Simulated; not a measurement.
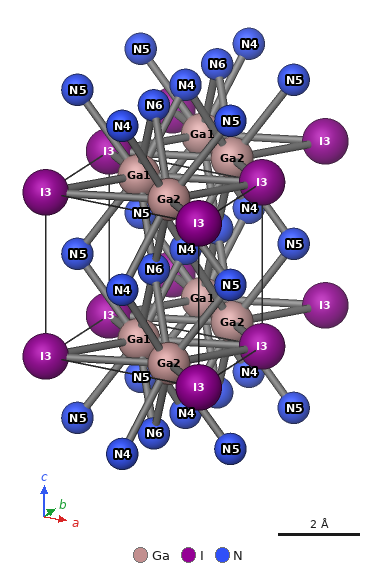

Starting structure of a crystal of Ga2IN3 (a generated structure, set up in P6/mmm) (coarse preliminary run). A ball-and-stick model of the cell of the calculation, repeated 1 × 2 × 1 with one cell outlined, seen slightly off an axis.

Level of theory: DFT PBE, scalar-relativistic, plane waves, PAW.

Input
```yaml
crystal:
  lattice:
    - [5.55969552, 0.0, 0.0]
    - [-2.77984776, 4.81483756, 0.0]
    - [0.0, 0.0, 4.178141]
  atoms:
    - { symbol: Ga, position: [0.33333333, 0.66666667, 0.0] }
    - { symbol: Ga, position: [0.66666667, 0.33333333, 0.0] }
    - { symbol: I, position: [0.0, 0.0, 0.0] }
    - { symbol: "N", position: [0.5, 0.0, 0.5] }
    - { symbol: "N", position: [0.0, 0.5, 0.5] }
    - { symbol: "N", position: [0.5, 0.5, 0.5] }
basis:
  ecutwfc: 420
kpoints:
  mp_grid: { grid: [6, 6, 4] }
hamiltonian:
  xc: pbe
scf:
  occupations: { method: gaussian, width: 0.1 }
  lower_state_search: "off"
output:
  forces: true
  stress: true
  eigenvalues: true
relax:
  adjacent_minimum: "off"
  f_tol: 0.04
  max_steps: 70
  cell: { stress_tol: 0.4 }
```

Run as
```bash
dft run input.yaml --threads 1 --pin off --max-ram 2048MiB --backend cpu --events-out ev --progress --plain --runs-dir out
```

Where does the relaxation end?

Answer. No atom moves by more than 0.005 Å relative to the cell. The volume changes by −30.3 %, with a = b 5.560 → 5.637 Å (+1.4 %), c 4.178 → 2.833 Å (−32.2 %). Near-neighbour distances that change, for instance: I3–I3 4.178 → 2.833 Å, Ga1–N4 2.634 → 2.157 Å, Ga1–I3 3.210 → 3.255 Å. The space group stays P6/mmm (No. 191). Over 10 accepted moves (12 points after the start) the energy falls by 970 meV per atom. All forces vanish by symmetry, so only the cell relaxes. Pressure: −14.09 GPa at the start and 0.01 GPa at the end. At 2 points the geometry stayed and the basis and grid were re-selected for the new cell (energy shift of 1.9 meV per atom at most each time). The run took 2.9 min on 1 thread of Arm Neoverse N1, with other jobs on the host, peak memory 0.45 GiB.

The structure at the end:

```xyz
6
Lattice="5.6370 0.0000 0.0000 -2.8185 4.8818 0.0000 0.0000 0.0000 2.8330" Properties=species:S:1:pos:R:3 pbc="T T T"
Ga    0.0000    3.2545    0.0000
Ga    2.8185    1.6273    0.0000
I     0.0000    0.0000    0.0000
N     2.8185    0.0000    1.4165
N    -1.4093    2.4409    1.4165
N     1.4093    2.4409    1.4165
```

After the run, drawn alike:

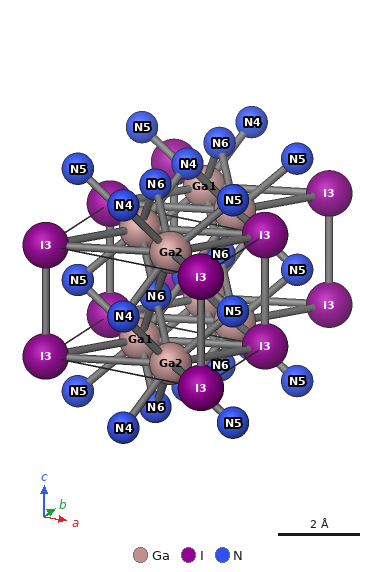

Limits of the set-up: the k-point mesh may be coarse for a cell with partly filled bands.
